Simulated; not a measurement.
C16H30CoN2O4 (Co(tmeda)(acac)2) (quartet)

C16H30CoN2O4 (quartet), 53 atoms.

Geometry: PBE-D4/def2-SVP.

These are results of UKS PBE0-D4/def2-TZVP, not measurements.

Predict the electron density, electron localisation function and spin density between the atoms.

C–O (1.28 Å): ρ at the midpoint is about 2.9 e/Å³; the ELF peaks at about 0.85 between the atoms; a polar covalent bond.
C–C (1.42 Å): the density is about 2 e/Å³ at the midpoint; the ELF peaks at about 0.95 between the atoms: a covalent bond.
C–H (1.10 Å): the density is about 1.9 e/Å³ at the midpoint; the ELF climbs to about 1 towards the hydrogen, as it does in any bond to H (a covalent bond by its length).
The unpaired spin (3 electrons) lies mostly on Co1 (about 2.7), in electrons by Hirshfeld's partition.

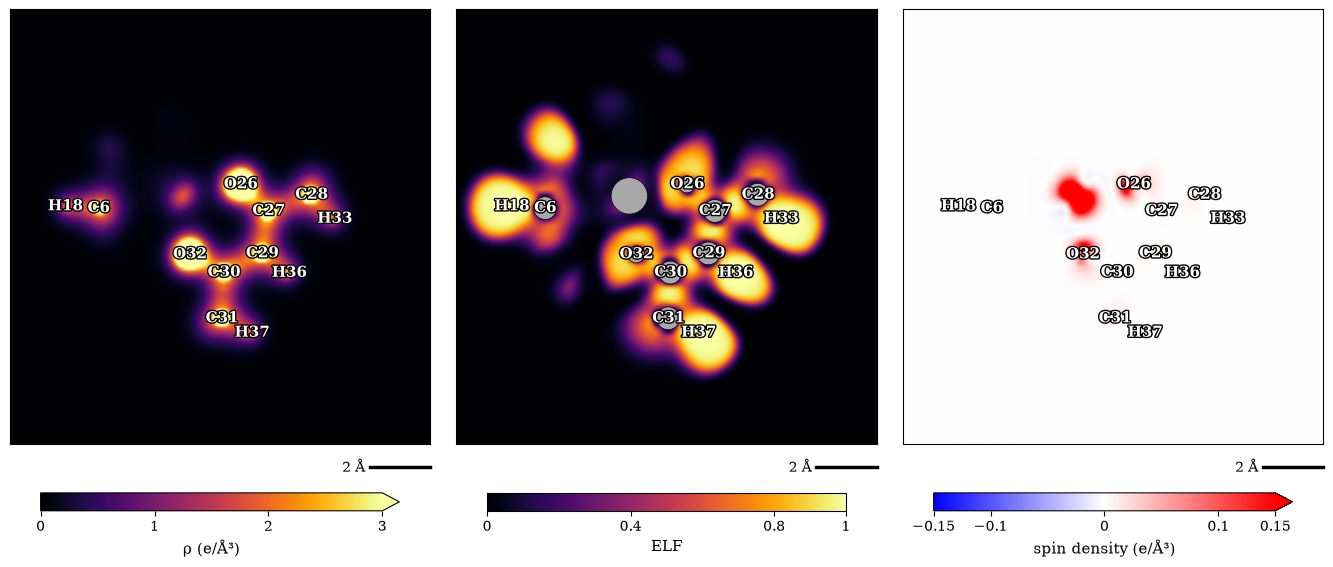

Computed electron density, electron localisation function and spin density on the plane of atoms C27, C29 and C30, in this order. Grey discs cover the atomic cores in the ELF map. 

Run time: the PBE0-D4/def2-TZVP single point behind this (53 atoms in its input) took 23 s of wall time on one NVIDIA H100 GPU, with 2 threads of AMD EPYC 7R13. The host and GPU were shared with other jobs. The program was a development build.
